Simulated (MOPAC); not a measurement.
Run report: SiNH₄BrO, energy and gradient calculation

- system: SiNH₄BrO, SMILES N[SiH](O)Br
- method: PM6-DH2, closed shell, dispersion DH2, in an applied electric field, COSMO solvent toluene (MOPAC 23.2.5)

The geometry comes from this level: GFN2-xTB.

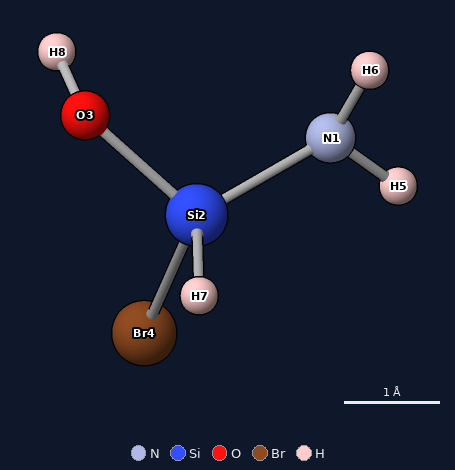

Fig. 1: The structure (ball-and-stick view, seen at a tilt; atoms are numbered from 1 in the order of the input). Bond lengths as drawn: Br–Si 2.22 Å, H–N 1.01 Å, H–O 0.95 Å, H–Si 1.45 Å, N–Si 1.71 Å and O–Si 1.61 Å.

### Input (mopac_ase.py)
```python
from ase.calculators.mopac import MOPAC
from ase.io import read

mol = read("mol.xyz")
calc = MOPAC(label="job", method="PM6-DH2", task="1SCF GRADIENTS PRECISE BONDS FIELD=(1.0,0,0.2) EPS=2.37 AUX(PRECISION=9) THREADS=1")
mol.calc = calc
epot = mol.get_potential_energy()
print("energy / eV: %.6f" % epot)
print("dipole (e A):", mol.get_dipole_moment().round(4))
homo, lumo = calc.get_homo_lumo_levels()
print(f"HOMO {homo:.3f} eV, LUMO {lumo:.3f} eV, gap {lumo - homo:.3f} eV")
```

### File mol.xyz
```
8

N     -0.962490     0.773690    -0.086770
Si     0.540880    -0.048810    -0.123340
O      0.698200    -1.025330     1.149300
Br     0.412200    -1.218510    -2.003900
H     -1.319610     1.206760    -0.922020
H     -1.207410     1.315140     0.724660
H      1.792950     0.675770    -0.125170
H      0.045290    -1.678710     1.387260
```

Launch command:
```bash
export ASE_MOPAC_COMMAND="mopac PREFIX.mop > /dev/null 2>&1"
python mopac_ase.py
```

### Log
```
energy / eV: -5.904651
dipole (e A): [-0.7932  0.4191  0.2527]
HOMO -10.093 eV, LUMO -0.315 eV, gap 9.777 eV
```

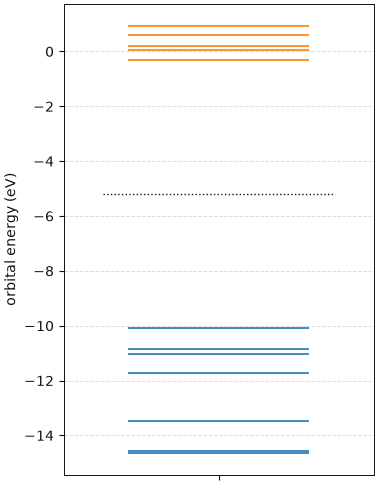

Fig. 2: Orbital energies near the frontier; the dotted line parts filled from empty levels, and levels within 0.02 eV of each other stand side by side. Highest filled −10.09 eV, lowest empty −0.32 eV, 9.77 eV apart.

### Summary

```csv
quantity,value
outcome,converged
total energy,−30.528449 hartree
dispersion energy,−0.000698 hartree
heat of formation,−136.16 kcal/mol
basis functions,30
largest force,3.158 eV/Å
HOMO,−10.09 eV
LUMO,−0.32 eV
dipole moment,4.48 D
hardware,"1 thread of Arm Neoverse V2, 24 GiB of memory available, shared host"
peak memory,0.12 GiB
```

### Notes

Settings chosen away from the usual ones: field. MOPAC's energies along a path are heats of formation.

Cost: the MOPAC run behind this (8 atoms in its input) took 0.42 s on one thread of Arm Neoverse V2. The machine was shared with other jobs.
